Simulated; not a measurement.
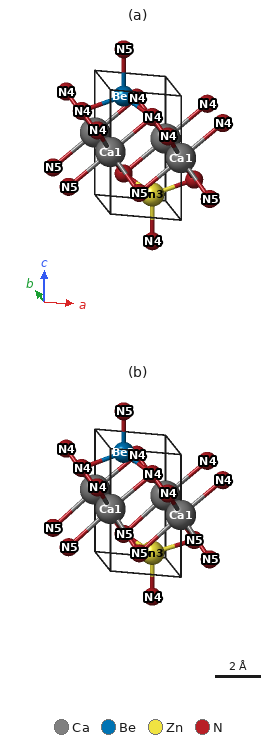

The structure of solid CaBeZnN2 (a generated structure, set up in P3m1) (coarse preliminary run) before (top) and after (bottom) a relaxation, at one scale.

A ball-and-stick model of the cell of the calculation, seen slightly off an axis.

Method: DFT PBEsol, scalar-relativistic, plane waves, PAW. Set-up: plane-wave cutoff 420 eV; k-point mesh 9 × 9 × 4; occupations gaussian; smearing width 0.1 eV; no spin polarisation; cell and atoms relaxed; force threshold 0.05 eV/Å; at most 80 steps.

### Describe what moved and what it gained.

After 6 accepted moves (7 points after the start) the energy has fallen by 29.0 meV per atom. Largest force component: 1.3 eV/Å at the start, 0.019 eV/Å at the end. Pressure: −3.56 GPa at the start and −0.22 GPa at the end. At 1 point the geometry stayed and the basis and grid were re-selected for the new cell (energy shift of 0.4 meV per atom at most each time). The atom that moves furthest relative to the cell is N5 (0.14 Å along −c). Largest moves by element: N 0.14 Å, Be 0.10 Å, Zn 0.05 Å, Ca 0.04 Å. The volume changes by −1.4 %, with a = b 3.313 → 3.311 Å (0.0 %), c 5.758 → 5.681 Å (−1.3 %). Near-neighbour distances that change, for instance: Be2–N5 2.167 → 1.902 Å, Zn3–N4 2.167 → 2.030 Å, Ca1–N5 2.434 → 2.535 Å, Ca1–Zn3 2.829 → 2.877 Å. Among the angles between lasting bonds that change: Ca1–N5–Zn3 158.6° → 153.2°, N5–Ca1–N5 85.7° → 81.6°, Ca1–N5–Ca1 85.7° → 81.6°. The space group stays P3m1 (No. 156).

Cost: the PBEsol cell relaxation behind this (5 atoms in its input) took 46 s on 2 threads (processor not recorded). The program was a development build.
